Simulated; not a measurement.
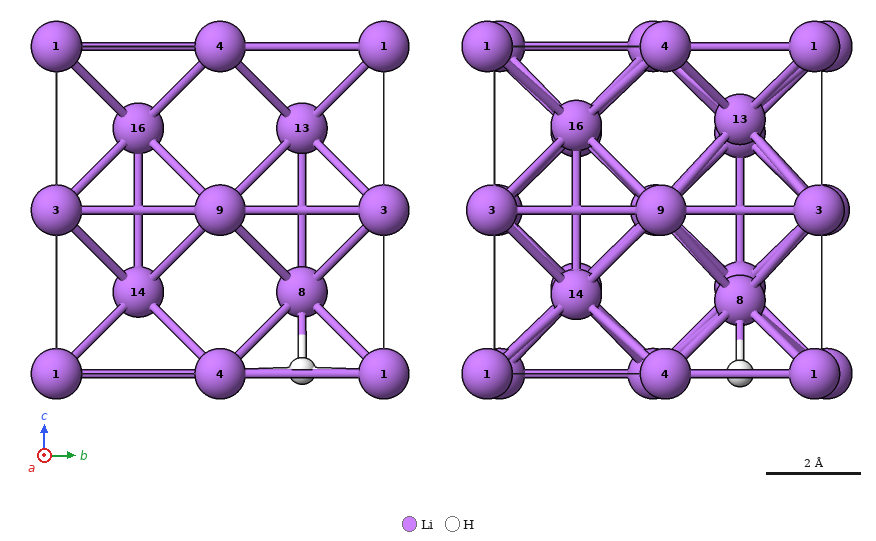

Two geometries of a defect cell of composition Li$_{16}$H, drawn at one scale. One is the start of a relaxation, the other its converged end. Style: ball-and-stick. Shown: the cell of the calculation, reduced to other axes, along the a axis. Lengths and directions refer to the drawn axes.

These are results of DFT LDA, scalar-relativistic, plane waves, PAW, not measurements. Set-up: plane-wave cutoff 420 eV; k-point mesh 3 × 3 × 3; occupations fermi dirac; smearing width 0.1 eV; no spin polarisation; atoms relaxed in a fixed cell; force threshold 0.03 eV/Å; at most 60 steps.

### Which one is relaxed?

The right one is the relaxed one. It is an interstitial H in bcc Li. The run was meant to prepare an end point of a later path (interstitial hop) calculation, from a guessed geometry; whether the relaxed structure still is that end point isn't judged here. After 6 geometry steps the energy has fallen by 79.5 meV per cell of the calculation. The largest force component goes from 0.24 to 0.011 eV/Å. The forces were under the threshold at step 2 (counted from 0), but the run went on from there. A Li atom moves most: 0.19 Å along +c. Largest moves by element: Li 0.19 Å, H 0.05 Å. The lattice vectors keep their values. Some distances before and after: Li–Li 3.490 → 3.121 Å, Li–Li 3.490 → 3.178 Å, Li–Li 3.490 → 3.276 Å, H–Li 2.018 → 1.808 Å. Bond angles that change, for instance: Li–H–Li 125.3° → 119.3°, Li–H–Li 128.3° → 123.3°, Li–H–Li 99.4° → 103.6°. The run took of the order of 29 core-seconds on a shared host.

Limits of the set-up: the periodic images lie only 7.0 Å apart, so the values are limited by the cell's size.
